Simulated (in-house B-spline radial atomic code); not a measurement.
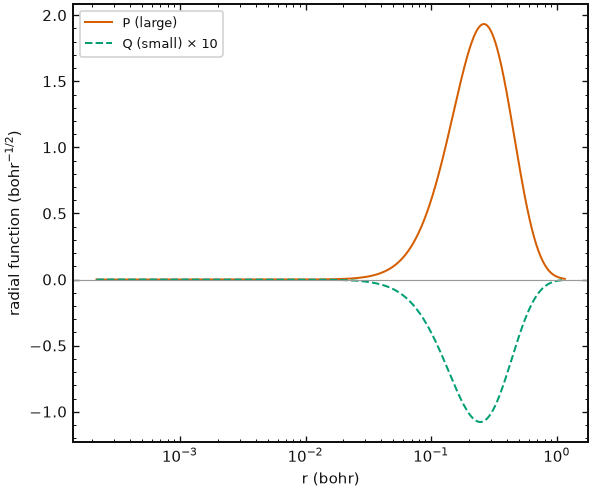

The U⁴²⁺ ion in the configuration [Kr] 4d9 4f5 (4d3/2: 4, 4d5/2: 5, 4f5/2: 2.1429, 4f7/2: 2.8571). Computed with an in-house B-spline radial code: Dirac-Hartree-Fock, average of configuration, Fermi nucleus, basis-set limit.

The plot shows the large and small radial components of the 4f7/2 spinor.

What does the plot show?

Answer. The spinor has κ = −4: the large component has l = 3 and 0 radial nodes, the small one has l = 4. The small component carries 0.30 % of the norm; ⟨r⟩ = 0.308 bohr and the eigenvalue is −1971 eV.

Run time: the run behind this needed 0.73 s (wall time) on one thread (processor not recorded).
